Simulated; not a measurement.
C$_{7}$H$_{19}$GaN$_{2}$O (SMILES CC(C)[O][Ga]([N](C)C)[N](C)C)

```yaml
atoms:
  - { symbol: C, position_ang: [-1.0380, -2.5127, 0.4219] }
  - { symbol: C, position_ang: [-1.9064, -1.5912, -0.4170] }
  - { symbol: C, position_ang: [-2.9650, -0.9086, 0.4303] }
  - { symbol: O, position_ang: [-1.1292, -0.6616, -1.1332] }
  - { symbol: Ga, position_ang: [0.2193, 0.3010, -0.4434] }
  - { symbol: N, position_ang: [-0.0971, 1.6540, 0.7337] }
  - { symbol: C, position_ang: [0.8989, 2.2120, 1.6084] }
  - { symbol: C, position_ang: [-1.3667, 2.3248, 0.8243] }
  - { symbol: N, position_ang: [1.8622, -0.1048, -1.1020] }
  - { symbol: C, position_ang: [3.0370, 0.7104, -0.9554] }
  - { symbol: C, position_ang: [2.0959, -1.3134, -1.8483] }
  - { symbol: H, position_ang: [-0.5268, -1.9420, 1.2084] }
  - { symbol: H, position_ang: [-0.2823, -3.0024, -0.1958] }
  - { symbol: H, position_ang: [-1.6326, -3.2860, 0.9151] }
  - { symbol: H, position_ang: [-2.4178, -2.2015, -1.1749] }
  - { symbol: H, position_ang: [-3.5630, -0.2312, -0.1824] }
  - { symbol: H, position_ang: [-2.5011, -0.3299, 1.2347] }
  - { symbol: H, position_ang: [-3.6353, -1.6432, 0.8848] }
  - { symbol: H, position_ang: [0.5541, 2.2081, 2.6534] }
  - { symbol: H, position_ang: [1.8256, 1.6362, 1.5729] }
  - { symbol: H, position_ang: [1.1404, 3.2562, 1.3543] }
  - { symbol: H, position_ang: [-2.0901, 1.8865, 0.1353] }
  - { symbol: H, position_ang: [-1.7898, 2.2622, 1.8387] }
  - { symbol: H, position_ang: [-1.2767, 3.3939, 0.5781] }
  - { symbol: H, position_ang: [2.8023, 1.6587, -0.4692] }
  - { symbol: H, position_ang: [3.4795, 0.9464, -1.9348] }
  - { symbol: H, position_ang: [3.8189, 0.2112, -0.3621] }
  - { symbol: H, position_ang: [1.1625, -1.8592, -1.9951] }
  - { symbol: H, position_ang: [2.5132, -1.0934, -2.8421] }
  - { symbol: H, position_ang: [2.8080, -1.9806, -1.3386] }
```

Geometry: PBE0-D4/def2-TZVP.

Level of theory: RKS PBE0-D4/def2-TZVPP.

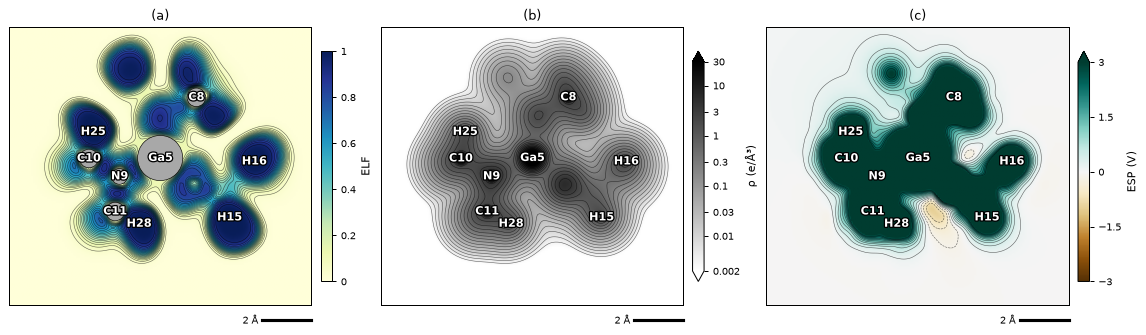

Figure 1. (a) ELF; (b) total electron density; (c) electrostatic potential on the plane of atoms N9, C10 and H25. Grey discs cover the atomic cores in the ELF map.

**What does the map show?**

Atoms in the plane: Ga, C, N and H.
C–N (1.44 Å): ρ at the midpoint is about 2 e/Å³; the ELF peaks at about 0.90 between the atoms: localised, covalent bonding.
Ga–N (1.82 Å): ρ at the midpoint is about 0.94 e/Å³; the ELF peaks at about 0.85 in the valence shell of N, 0.6 Å from its nucleus, and is about 0.30 at the midpoint.
C–H (1.09 Å): the density is about 2 e/Å³ at the midpoint; the ELF climbs to about 1 towards the hydrogen, as it does in any bond to H: an ordinary covalent bond to hydrogen.
In this plane, outside the dense part of the molecule, the potential is most negative (−1.0 V) near O4, which lies off the plane.

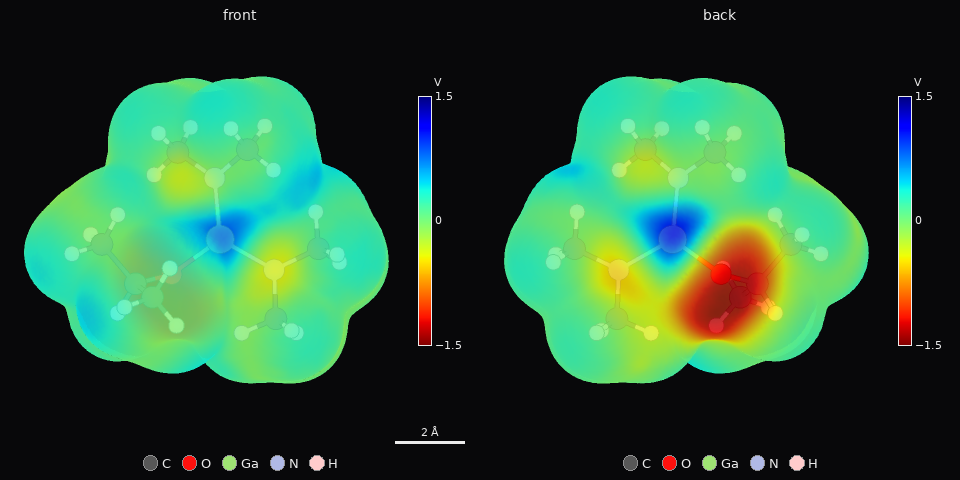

Figure 2. The electrostatic potential painted on the density surface at 0.001 e/bohr³, seen from the front and from behind; the colour scale runs from red (negative) to blue (positive).

**Where is the surface potential most negative and most positive?**

The most negative region (about −1.4 V) lies over O4, the most positive (about +0.9 V) over Ga5. O4 is a likely acceptor of a hydrogen bond.

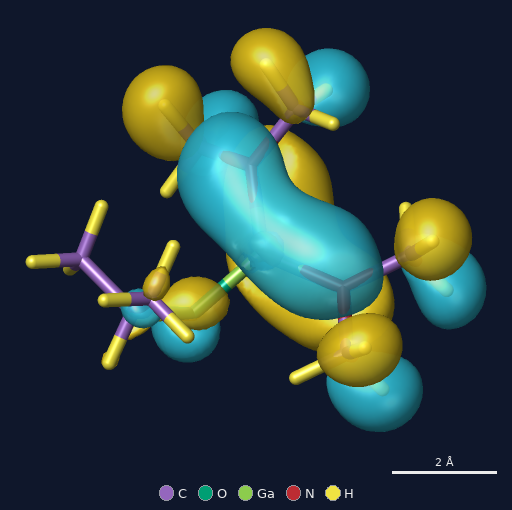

Figure 3. The HOMO−1 at ±0.06 Å⁻³ᐟ² (yellow and cyan are the two phases), seen at a tilt.

**Describe this orbital and give its energy.**

Its weight (Hirshfeld) is mainly on N6 (about 25 %), N9 (about 25 %) and Ga5 (about 15 %). Its energy is −6.42 eV.

Timing: the PBE0-D4/def2-TZVPP single point behind this (30 atoms in its input) took 2.2 s of wall time on one NVIDIA H100 GPU, with 11 threads of AMD EPYC 7R13. Command: `dft run in.yaml --threads 11 --pin off --events-out ev --progress --plain --max-ram 120832MiB --backend cuda --devices 0, --max-vram 75GiB`. The host was shared, so the time is rough. The program was a development build.
